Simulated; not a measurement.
# Changing one interface of Cd/AlN/Cd, part 6 of 6

What does a monolayer at the interface do to tunnelling in Cd/AlN/Cd? Both electrodes are Cd hcp(0001); the barrier is AlN zinc blende(111) (whole bilayers). In the first transport cell, after relaxation, the nearest pair of electrode and barrier is Cd–N at 2.76 Å, at a slant, at the lower face and Cd–Al at 3.12 Å, at a slant, at the upper one. Added layers are forced onto the same net, whatever their own spacing. All share a net of side 3.071 Å, which strains the lower electrode by +1.4 % and the barrier by -1.3 %, against typed lattice constants near PBE's. The first steps treat the bulk electrodes alone.

PBE DFT, plane waves, PAW files (the session's first sound run).

So far, transmission at the Fermi level (a spin, zone mean): step 4 (transmission over a wide range of energy, inserted clean, atomic planes in the …) 0.00720; step 5 (conductance on a fine mesh, inserted clean, atomic planes in the barrier 6) 0.00753; step 7 (the open system: T(E), inserted 1 monolayer of Ta at the left face, gap between …) 0.00182; step 8 (conductance on a fine mesh, inserted 1 monolayer of Ta at the left face, gap …) 0.00285.

## 9. Relaxation, 16 atoms, spin collinear, start atoms

This step: PBE DFT, plane waves, PAW files.

System of this step: Cd/2 monolayer of Ni/AlN/Cd. The cell holds 16 atoms: 8 Cd, 2 Ni, 3 N and 3 Al. Its edges and angles: a = 3.071 Å, b = 3.071 Å, c = 45.703 Å, α = 90.0°, β = 90.0°, γ = 120.0°. Vacuum lies along c.

The new interface needs a relaxation of its own, since bond lengths at the faces set the dipole and the overlap. A short slab in vacuum serves: only the barrier and the layers next to it are taken over, and later cells can add or drop layers in the barrier's middle. The dipole correction removes the field that unlike faces would set up across the vacuum.

input.yaml

```yaml
crystal:
  lattice:
    - [3.071, 0.0, 0.0]
    - [-1.5355, 2.659564015, 0.0]
    - [0.0, 0.0, 45.7033010385]
  atoms:
    - { symbol: Cd, position: [0.33333333, 0.66666667, 0.1750420608] }
    - { symbol: Cd, position: [0.0, 0.0, 0.2368101363] }
    - { symbol: Cd, position: [0.33333333, 0.66666667, 0.2985782119] }
    - { symbol: Cd, position: [0.0, 0.0, 0.3603462874] }
    - { symbol: Ni, position: [0.33333333, 0.66666667, 0.4057667703], spin: 0.7 }
    - { symbol: Ni, position: [0.0, 0.0, 0.4448361583], spin: 0.7 }
    - { symbol: "N", position: [0.33333333, 0.66666667, 0.4689044417] }
    - { symbol: Al, position: [0.66666667, 0.33333333, 0.4829261712] }
    - { symbol: "N", position: [0.66666667, 0.33333333, 0.52499136] }
    - { symbol: Al, position: [0.0, 0.0, 0.5390130896] }
    - { symbol: "N", position: [0.0, 0.0, 0.5810782784] }
    - { symbol: Al, position: [0.33333333, 0.66666667, 0.5951000079] }
    - { symbol: Cd, position: [0.66666667, 0.33333333, 0.6396537126] }
    - { symbol: Cd, position: [0.0, 0.0, 0.7014217881] }
    - { symbol: Cd, position: [0.66666667, 0.33333333, 0.7631898637] }
    - { symbol: Cd, position: [0.0, 0.0, 0.8249579392] }
magnetization:
  spin_polarized: true
kpoints:
  mp_grid: { grid: [8, 8, 1] }
scf:
  occupations: { method: fermi_dirac, width: 0.1 }
  max_iter: 150
hamiltonian:
  xc: pbe
efield:
  axis: 3
  dipole_correction: true
relax:
  f_tol: 0.04
  max_steps: 60
output:
  forces: true
```

Started as:

```console
$ dft run input.yaml --threads 4 --pin off --max-ram 10240MiB --backend cpu --events-out ev --progress --plain --runs-dir out
```

Numbers of over 12 decimals in the logs are rounded to 6 here.

Log:

```text
[...]
Crystal: 16 atoms, lattice volume = 373.283 Å³
Basis set: ecut = 420 eV, 7257 PW (Γ), exchange–correlation on 48×48×640 points (8 copies of the dense FFT grid, shifted against one another)
Bands: 133, of which v1, the nominal top of the filled ones, is band 110 counted from 1 (109 counted from 0)
[...]
- { symbol: N, position: [-2.093634461019806e-17, -2.0672121430673416e-17, 0.580970] }
    - { symbol: Al, position: [0.333333, 0.666667, 0.595571] }
    - { symbol: Cd, position: [0.666667, 0.333333, 0.650795] }
[...]
- { symbol: Cd, position: [0.666667, 0.333333, 0.764917] }
[...]
[key lines of the parts left out:]
SCF converged after 12 iterations
Magnetization: 1.3625 μB (110.6812 up, 109.3188 down)
Free energy (F): -80484.192222 eV
Fermi energy:    8.136097 eV
Dipole field:    D = -0.002186 V/Å  (p = -0.004509 e·Å, saw-weighted, corrected)
Work function:   Φ+ = 3.9542 eV   Φ− = 3.8544 eV
```

It took 5.7 min on 4 threads of Intel Xeon at 2.50GHz (Skylake/Cascade Lake), shared host; peak memory 1.7 GiB; 20 min of CPU time.

Step by step:

```
step  energy less that of the first step (eV)  largest force component (eV/Å)
   1                                   0.0000                          2.2446
   2                                  -0.4783                          1.6600
   3                                  -0.8218                          0.8174
   4                                  -0.9057                          0.5142
   5                                  -0.9201                          0.1022
   6                                  -0.9206                          0.0986
   7                                  -0.9209                          0.0069
```

The run keeps the 6 symmetry operations that it works with, so distortions that break them were not tested.

The atoms that moved most (Å):

```
atom     dx     dy      dz  length
Cd13  0.000  0.000   0.509   0.509
 Ni6  0.000  0.000  -0.447   0.447
 Ni5  0.000  0.000  -0.316   0.316
 Cd4  0.000  0.000  -0.292   0.292
Cd14  0.000  0.000   0.277   0.277
 Cd1  0.000  0.000   0.124   0.124
 Cd3  0.000  0.000  -0.101   0.101
 Cd2  0.000  0.000   0.099   0.099
```

The largest force component on a free atom ends at 0.0069 eV/Å. At one or more of this run's solves the program warned of density in the dipole ramp over its bound, where dipole, forces and levels can be off.

## 10. Transmission over a wide range of energy, inserted 2 monolayer of Ni at the left face, gap between the electrodes 13.57 Å

This step: PBE DFT, plane waves, PAW files; ballistic transmission by layer matching between semi-infinite leads.

System of this step: Cd/2 monolayer of Ni/AlN/Cd. The cell holds 30 atoms: 22 Cd, 2 Ni, 3 N and 3 Al. Its edges and angles: a = 3.071 Å, b = 3.071 Å, c = 85.026 Å, α = 90.0°, β = 90.0°, γ = 120.0°. Regions: left electrode, 11 atoms (11 Cd); barrier, 8 atoms (2 Ni, 3 N and 3 Al); right electrode, 11 atoms (11 Cd). Vacuum lies along c.

A wide window again for the changed junction, to set beside the clean one.

input.yaml

```yaml
crystal:
  lattice:
    - [3.071, 0.0, 0.0]
    - [-1.5355, 2.659564015, 0.0]
    - [0.0, 0.0, 85.0256247073]
  atoms:
    - { symbol: Cd, position: [0.0, 0.0, 0.082328122] }
    - { symbol: Cd, position: [0.33333333, 0.66666667, 0.1164593906] }
    - { symbol: Cd, position: [0.0, 0.0, 0.1505906592] }
    - { symbol: Cd, position: [0.33333333, 0.66666667, 0.1847219278] }
    - { symbol: Cd, position: [0.0, 0.0, 0.2188531965] }
    - { symbol: Cd, position: [0.33333333, 0.66666667, 0.2529844651] }
    - { symbol: Cd, position: [0.0, 0.0, 0.2871157337] }
    - { symbol: Cd, position: [0.33333333, 0.66666667, 0.3212470024] }
    - { symbol: Cd, position: [0.0, 0.0, 0.355378271] }
    - { symbol: Cd, position: [0.33333333, 0.66666667, 0.3895095396] }
    - { symbol: Cd, position: [0.0, 0.0, 0.4204685038] }
    - { symbol: Ni, position: [0.33333333, 0.66666667, 0.444595623], spin: 0.7 }
    - { symbol: Ni, position: [0.0, 0.0, 0.464058939], spin: 0.7 }
    - { symbol: "N", position: [0.33333333, 0.66666667, 0.482496461] }
    - { symbol: Al, position: [0.66666667, 0.33333333, 0.4899366719] }
    - { symbol: "N", position: [0.66666667, 0.33333333, 0.5124638149] }
    - { symbol: Al, position: [0.0, 0.0, 0.5199667714] }
    - { symbol: "N", position: [0.0, 0.0, 0.5424915322] }
    - { symbol: Al, position: [0.33333333, 0.66666667, 0.5503401734] }
    - { symbol: Cd, position: [0.66666667, 0.33333333, 0.5800245466] }
    - { symbol: Cd, position: [0.0, 0.0, 0.6104904604] }
    - { symbol: Cd, position: [0.66666667, 0.33333333, 0.644621729] }
    - { symbol: Cd, position: [0.0, 0.0, 0.6787529976] }
    - { symbol: Cd, position: [0.66666667, 0.33333333, 0.7128842663] }
    - { symbol: Cd, position: [0.0, 0.0, 0.7470155349] }
    - { symbol: Cd, position: [0.66666667, 0.33333333, 0.7811468035] }
    - { symbol: Cd, position: [0.0, 0.0, 0.8152780722] }
    - { symbol: Cd, position: [0.66666667, 0.33333333, 0.8494093408] }
    - { symbol: Cd, position: [0.0, 0.0, 0.8835406094] }
    - { symbol: Cd, position: [0.66666667, 0.33333333, 0.917671878] }
magnetization:
  spin_polarized: true
kpoints:
  mp_grid: { grid: [12, 12, 1] }
scf:
  occupations: { method: fermi_dirac, width: 0.1 }
  max_iter: 150
hamiltonian:
  xc: pbe
output:
  transmission:
    kmesh: [12, 12]
    e_range: [-2.5, 2.5]
    de: 0.1
    leads: [[4, 6], [24, 26]]
  dos: { projected: true, e_range: [-6, 5], de: 0.05 }
  write_potential: true
  write_density: true
  volumetric_format: npy
```

Log:

```text
[...]
Crystal: 30 atoms, lattice volume = 694.449 Å³
Basis set: ecut = 420 eV, 13509 PW (Γ)
Bands: 301, of which v1, the nominal top of the filled ones, is band 250 counted from 1 (249 counted from 0)
Symmetry: 6 space group operations
[...]
k-points: 19 of 144 (time reversal used)
[...]
Starting moments: Σ|m| = 1.4 μB on 2 of 30 sites
[...]
points     : 19, standing for a mesh of 12 x 12
[...]
channels       : 6.597222e-1 up, 6.597222e-1 down
[...]
slowest decay  : 0.0418 /Å at (0.4167, 0.0833)
[...]
channels       : 6.597222e-1 up, 6.597222e-1 down
[...]
slowest decay  : 0.0375 /Å at (0.4167, 0.0000)
  junction   : crystal 0 to crystal 1, 20.06 to 62.06 Å
    transmission   : 4.838665e-3 up, 8.630463e-3 down
[...]
[key lines of the parts left out:]
SCF converged after 18 iterations
Magnetization: 1.4428 μB (250.7214 up, 249.2786 down)
Free energy (F): -196046.611734 eV
Fermi energy:    10.730298 eV
```

Wall time 20 min (4 threads); peak memory 7.2 GiB; 74 min of CPU time.

At the Fermi level the transmission is 0.0048 (up) and 0.0086 (down), as a zone mean for one spin on this coarse mesh. In the worse lead the potential repeats within 33 meV, which the program flags as too much for a lead, so G carries that doubt.

## 11. Conductance, inserted 2 monolayer of Ni at the left face, gap between the electrodes 13.57 Å

The conductance of the changed junction, on the mesh and energies of the first conductance run.

input.yaml, as its differences from that of step 10:

```diff
@@ -47,9 +47,5 @@
   transmission:
-    kmesh: [12, 12]
-    e_range: [-2.5, 2.5]
-    de: 0.1
+    kmesh: [30, 30]
+    e_range: [-0.26, 0.27]
+    de: 0.0375
     leads: [[4, 6], [24, 26]]
-  dos: { projected: true, e_range: [-6, 5], de: 0.05 }
-  write_potential: true
-  write_density: true
-  volumetric_format: npy
```

Log:

```text
[...]
Crystal: 30 atoms, lattice volume = 694.449 Å³
Basis set: ecut = 420 eV, 13509 PW (Γ)
Bands: 301, of which v1, the nominal top of the filled ones, is band 250 counted from 1 (249 counted from 0)
Symmetry: 6 space group operations
[...]
k-points: 19 of 144 (time reversal used)
[...]
Starting moments: Σ|m| = 1.4 μB on 2 of 30 sites
[...]
slowest decay  : 0.0165 /Å at (0.2667, 0.0667)
[...]
filled         : 55.1 meV over the level at which it is neutral
    channels       : 6.988889e-1 up, 6.988889e-1 down
[...]
slowest decay  : 0.0168 /Å at (0.4000, 0.0333)
  junction   : crystal 0 to crystal 1, 20.06 to 62.06 Å
    transmission   : 5.499853e-3 up, 9.154735e-3 down
[...]
resistance     : 1.1549e-1 Ω µm² beyond half of each lead's own
[key lines of the parts left out:]
SCF converged after 18 iterations
Magnetization: 1.4428 μB (250.7214 up, 249.2786 down)
Free energy (F): -196046.611734 eV
Fermi energy:    10.730298 eV
```

Wall time 23 min (4 threads); peak memory 7.2 GiB.

Each spin. The transmission, zone mean by energy, zero at the Fermi level:

```
energy (eV)  transmission, up  transmission, down
     -0.260           0.00698             0.00632
     -0.223           0.00570             0.00701
     -0.185           0.00556              0.0121
     -0.147           0.00554              0.0216
     -0.110           0.00545              0.0204
     -0.072           0.00556              0.0126
     -0.035           0.00599             0.00873
      0.003           0.00550             0.00915
      0.040           0.00474              0.0109
      0.077           0.00467              0.0157
      0.115           0.00454              0.0159
      0.152           0.00446              0.0141
      0.190           0.00441             0.00979
      0.228           0.00429             0.00854
      0.265           0.00431             0.00979
```

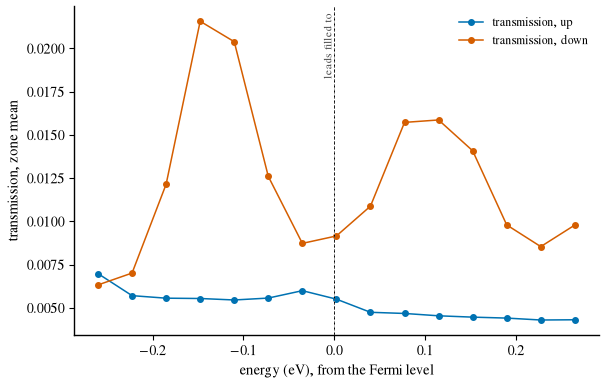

Transmission, zone mean, plotted against energy.

G = 8.5e12 S/m² (1/G = 0.117 Ω µm²), 1.3 times the clean junction, a change inside the error estimates. The largest error estimate is 62 %, from the leads' potential steps. In the worse lead the potential repeats within 33 meV, which the program flags as too much for a lead, so G carries that doubt.

## 12. The runs side by side

This step: Conductance with and without an inserted layer.

No new run: the results side by side.

Ladder, by row:

```
                             level        run  G (S/m²)  resistance beyond half of each lead's own (Ω µm²)  core seconds
                             clean  converged   6.67e12                                             0.1483          1328
1 monolayer of Ta at the left face  converged   3.01e12                                             0.3302          1534
2 monolayer of Ni at the left face  converged   8.53e12                                             0.1155          5015
```

## 13. A check of the settings

This step: PBE DFT, plane waves, PAW files; ballistic transmission by layer matching between semi-infinite leads; changed: magnetization = {"spin_polarized": true}, scf.n_extra_bands = 32.

System of this step: Cd/AlN/Cd. The cell holds 28 atoms: 22 Cd, 3 N and 3 Al. Its edges and angles: a = 3.071 Å, b = 3.071 Å, c = 82.122 Å, α = 90.0°, β = 90.0°, γ = 120.0°. Regions: left electrode, 11 atoms (11 Cd); barrier, 6 atoms (3 N and 3 Al); right electrode, 11 atoms (11 Cd). Vacuum lies along c.

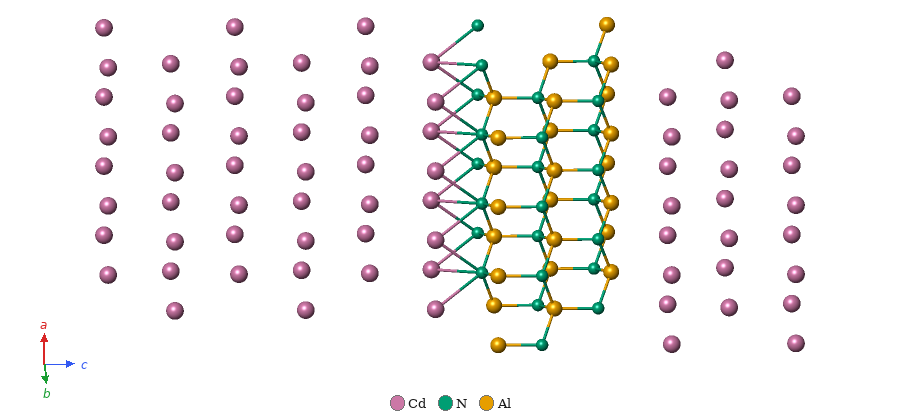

The cell of this step (cadmium pink, nitrogen teal, aluminium orange). Drawn is a stretch of 30 Å of the 68 Å that the atoms span along c, seen along the normal of the ac plane, with neighbouring cells across it.

This run repeats an earlier one, its twin (the spectrum run, 6 atomic planes between the electrodes, clean), with three settings changed (starting moments or atoms, scf.n_extra_bands, magnetization.spin_polarized; files written aside). It is meant to test how the run responds, whether the numerical route changes the result or only the time and whether spin polarisation matters. Where the input is shown as a difference, that is against the step before, not the twin.

input.yaml

```yaml
crystal:
  lattice:
    - [3.071, 0.0, 0.0]
    - [-1.5355, 2.659564015, 0.0]
    - [0.0, 0.0, 82.1220891909]
  atoms:
    - { symbol: Cd, position: [0.0, 0.0, 0.085238942], spin: 4.0 }
    - { symbol: Cd, position: [0.33333333, 0.66666667, 0.120576967], spin: 0.5 }
    - { symbol: Cd, position: [0.0, 0.0, 0.1559149919], spin: -0.5 }
    - { symbol: Cd, position: [0.33333333, 0.66666667, 0.1912530169], spin: 2.0 }
    - { symbol: Cd, position: [0.0, 0.0, 0.2265910419], spin: -2.0 }
    - { symbol: Cd, position: [0.33333333, 0.66666667, 0.2619290668], spin: 2.0 }
    - { symbol: Cd, position: [0.0, 0.0, 0.2972670918], spin: 0.5 }
    - { symbol: Cd, position: [0.33333333, 0.66666667, 0.3326051167], spin: 0.5 }
    - { symbol: Cd, position: [0.0, 0.0, 0.3679431417], spin: -2.0 }
    - { symbol: Cd, position: [0.33333333, 0.66666667, 0.4032811666], spin: 1.0 }
    - { symbol: Cd, position: [0.0, 0.0, 0.4380902723], spin: 2.0 }
    - { symbol: "N", position: [0.33333333, 0.66666667, 0.4638568436], spin: -2.0 }
    - { symbol: Al, position: [0.66666667, 0.33333333, 0.4712172544], spin: -2.0 }
    - { symbol: "N", position: [0.66666667, 0.33333333, 0.4948842731], spin: -4.0 }
    - { symbol: Al, position: [0.0, 0.0, 0.5022948852], spin: -1.0 }
    - { symbol: "N", position: [0.0, 0.0, 0.5259421085], spin: 4.0 }
    - { symbol: Al, position: [0.33333333, 0.66666667, 0.5337181547], spin: 2.0 }
    - { symbol: Cd, position: [0.66666667, 0.33333333, 0.5649396569], spin: -1.0 }
    - { symbol: Cd, position: [0.0, 0.0, 0.5967188334], spin: -4.0 }
    - { symbol: Cd, position: [0.66666667, 0.33333333, 0.6320568583], spin: -0.5 }
    - { symbol: Cd, position: [0.0, 0.0, 0.6673948833], spin: 1.0 }
    - { symbol: Cd, position: [0.66666667, 0.33333333, 0.7027329082], spin: 2.0 }
    - { symbol: Cd, position: [0.0, 0.0, 0.7380709332], spin: 4.0 }
    - { symbol: Cd, position: [0.66666667, 0.33333333, 0.7734089581], spin: 1.0 }
    - { symbol: Cd, position: [0.0, 0.0, 0.8087469831], spin: -2.0 }
    - { symbol: Cd, position: [0.66666667, 0.33333333, 0.8440850081], spin: 2.0 }
    - { symbol: Cd, position: [0.0, 0.0, 0.879423033], spin: 2.0 }
    - { symbol: Cd, position: [0.66666667, 0.33333333, 0.914761058], spin: -2.0 }
kpoints:
  mp_grid: { grid: [12, 12, 1] }
scf:
  occupations: { method: fermi_dirac, width: 0.1 }
  max_iter: 150
  n_extra_bands: 32
hamiltonian:
  xc: pbe
output:
  transmission:
    kmesh: [12, 12]
    e_range: [-2.5, 2.5]
    de: 0.1
    leads: [[4, 6], [22, 24]]
  dos: { projected: true, e_range: [-6, 5], de: 0.05 }
  write_potential: true
  write_density: true
  volumetric_format: npy
magnetization:
  spin_polarized: true
```

Log:

```text
Error: inconsistent input (output.transmission.leads, crystal): the sites of the lead [4, 6] differ in their species, or no multiple of their step up to half the cell repeats the moments and Hubbard potentials there.
List the leads and leave barriers out. Name each by two sites of one ion a step apart, counted from 0. A search, which can't tell a lead from a barrier or a film with its gap, finds:
  [0, 0]  Cd22N3Al3, period 82.1221 Å from a height of 0.00 Å
```

The job ended after 0.17 s (4 threads; peak memory 0.089 GiB).

The input was rejected at the start.

The program's message: “Error: inconsistent input (output.transmission.leads, crystal): the sites of the lead [4, 6] differ in their species, or no multiple of their step up to half the cell repeats the moments and Hubbard p …”

## 14. Summary of results

| Item | Value |
| --- | --- |
| conductance, clean | 6.7e12 S/m² |
| conductance, 1 monolayer of Ta at the left face | 3.0e12 S/m² |
| conductance, 2 monolayer of Ni at the left face | 8.5e12 S/m² |

What this shows: With 1 monolayer of Ta at the left face the conductance is 0.45 times that of the clean junction. With 2 monolayer of Ni at the left face the conductance is 1.3 times that of the clean junction, a change inside the error estimates. The program's largest error estimate on these conductances is 72 %, from the leads' potential steps, in the run that gave 3.0e12 S/m². In 3 of these 3 runs a lead's potential steps by more than 25 meV, which the program flags as too much. No spin-orbit coupling, phonons, disorder or image charges enter; the interfaces are ordered, one cell wide and lattice-matched by strain. Semilocal gaps are too small, which can bring a band edge of the barrier nearer to the Fermi level than it is.

[Logs are printed without paths, hosts, clocks, repeated set-up lines and the standing remarks that a program may print on its own settings, such as how far it seeks lower states.]

[Hosts, paths, dates, database ids (printed as entryN), source tags and the programs' standing remarks are cut or masked in the printed files.]
